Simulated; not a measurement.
## Electronic structure of CClFSi (SMILES F[Si]#CCl) (triplet) in real space

The calculation's input:

```
crystal:
  periodic: [false, false, false]
  atoms:
    - symbol: C
      position_ang: [-0.105846, 0.829444, 0.819036]
    - symbol: Cl
      position_ang: [1.241421, 1.819154, 0.939808]
    - symbol: F
      position_ang: [-2.262671, -0.638976, 0.077058]
    - symbol: Si
      position_ang: [-1.162534, 0.350958, -0.657972]
basis:
  gaussian: {orbitals: def2-TZVPD}
output: {forces: true, orbitals: {seedname: orbitals}}
magnetization: {spin_polarized: true, initial_magnetization: 2}
hamiltonian: {xc: {name: PBE0}}
```

Launched as:

```sh
dft run input.yaml --threads 1 --pin off --max-ram 2610MiB --events-out events.jsonl --progress --plain --runs-dir runs
```

Geometry: PBE-D3(BJ)/def2-SVP.

Level of theory: isolated molecule in a Gaussian basis; Kohn-Sham density functional theory, functional PBE0.

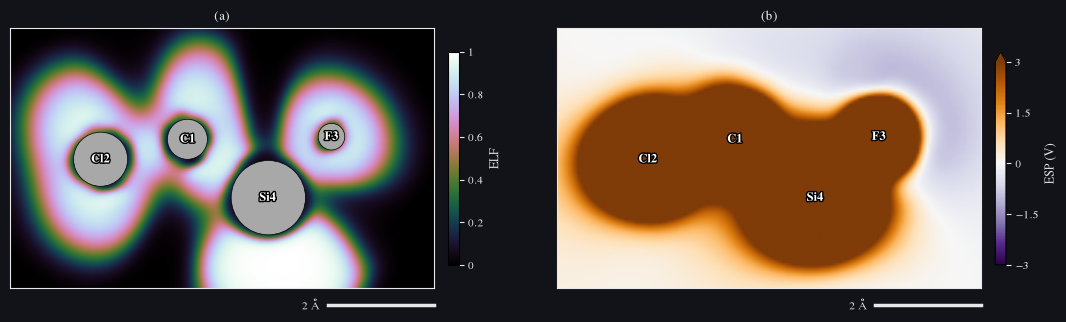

Figure 1. (a) electron localisation function; (b) molecular electrostatic potential on the molecular plane. Grey discs cover the atomic cores in the ELF map.

Read the bonding off the picture.

Atoms in the plane: C, Cl, F and Si.
Si–F (1.65 Å): the ELF peaks at about 0.80 in the valence shell of F, 0.6 Å from its nucleus, and is about 0.50 at the midpoint.
C–Cl (1.68 Å): the ELF peaks at about 0.85 between the atoms, as expected for localised, covalent bonding.
C–Si (1.88 Å): the ELF peaks at about 0.90 between the atoms, as expected for a covalent bond.
The ELF also peaks beside Si4, Cl2, F3 and C1, away from the bonds: non-bonding electrons, paired or unpaired.
In this plane, outside the dense part of the molecule, the potential is most negative (−1.0 V) near F3.

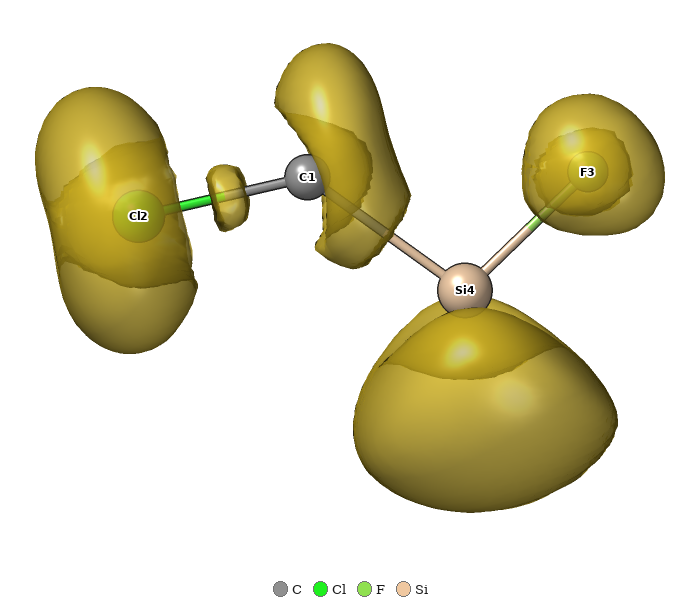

Figure 2. Isosurface of the electron localisation function at 0.8 (yellow), seen across its widest extent. Core shells and regions of very low density are left out.

Describe the localisation domains.

The ELF exceeds this value in one region between bonded C–Cl atoms (shared pairs), one region on C in which the atom's valence shell and bonds are merged, one ring or bowl of non-bonding electrons around Cl, one lobe on Si, pointing away from the bonds (non-bonding electrons) and one region wrapped around F (its lone pairs, merged into a ring or cap).

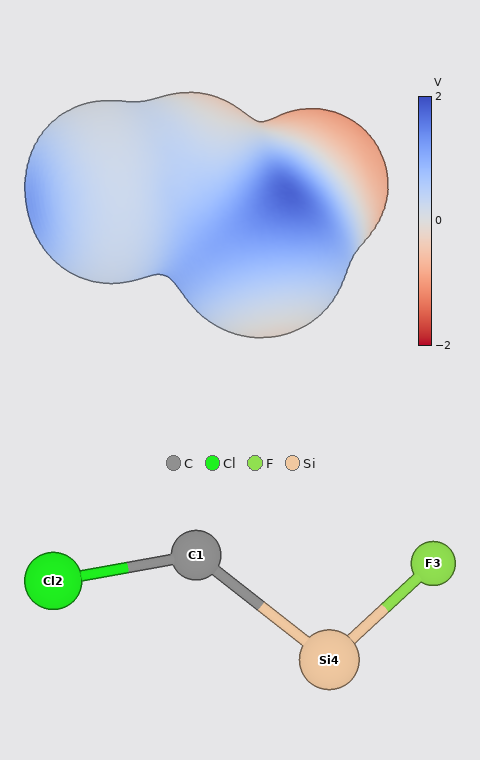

Figure 3. The molecular electrostatic potential painted on the density surface at 0.002 e/bohr³, seen at a tilt; red is negative and blue positive. The bare structure is drawn below in the same view.

Where is the surface potential most negative and most positive?

The most negative region (about −0.9 V) lies over F3, the most positive (about +1.7 V) over Si4. Cl2 shows a σ-hole: about +1.1 V at the tip opposite its bond, against about +0.2 V on its flanks.

What dipole moment does the calculation give?

Its dipole moment is 1.55 D.

The run behind this (4 atoms in its input) needed 24 s (wall time) on one thread of Intel Xeon at 2.5 GHz (Skylake/Cascade Lake). The host was shared, and the program was a development build.
